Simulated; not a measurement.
```sh
dft run in.yaml --threads 2 --pin off --events-out ev --progress --plain --max-ram 4352MiB
```

```yaml
crystal:
  periodic: [false, false, false]
  atoms:
    - {symbol: O, position_ang: [-0.839797, -1.495226, 0.126112]}
    - {symbol: C, position_ang: [-0.153405, -0.918075, 1.050085]}
    - {symbol: Sn, position_ang: [1.014380, 1.131724, -1.246196]}
    - {symbol: H, position_ang: [-1.498695, -2.074657, 0.538964]}
    - {symbol: H, position_ang: [-0.678506, 1.557341, -0.927170]}
    - {symbol: H, position_ang: [0.599469, -0.274350, 0.478939]}
    - {symbol: H, position_ang: [1.545616, 2.166166, 0.092143]}
basis:
  gaussian: {orbitals: def2-TZVPP}
hamiltonian: {xc: {name: wB97M-V}}
```

Work out the structure from the coordinates.

Formula CH₄OSn. Judged by distances it falls into 2 fragments: CH2O, SnH2. The point group is C1. Coordination: 1 O bent; 1 C bent; 1 Sn bent.

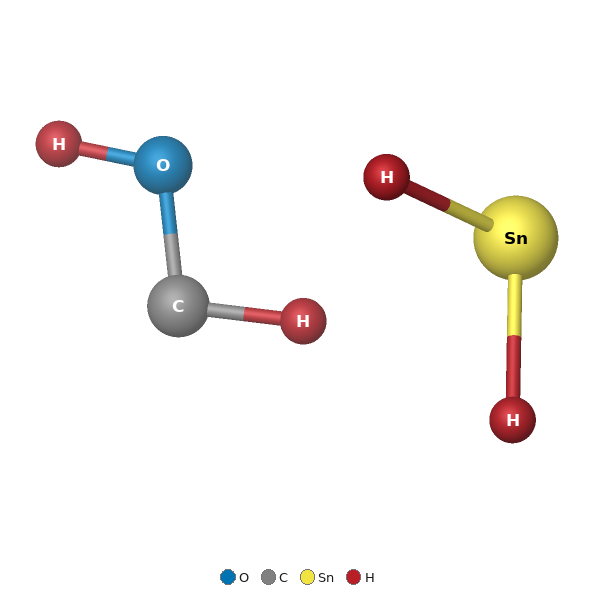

Run time: a run of the wB97M-V/def2-TZVPP calculation behind this (7 atoms in its input) took 11 s of wall time on 2 threads of Intel Xeon Platinum 8259CL. The host was shared, and the program was a development build.
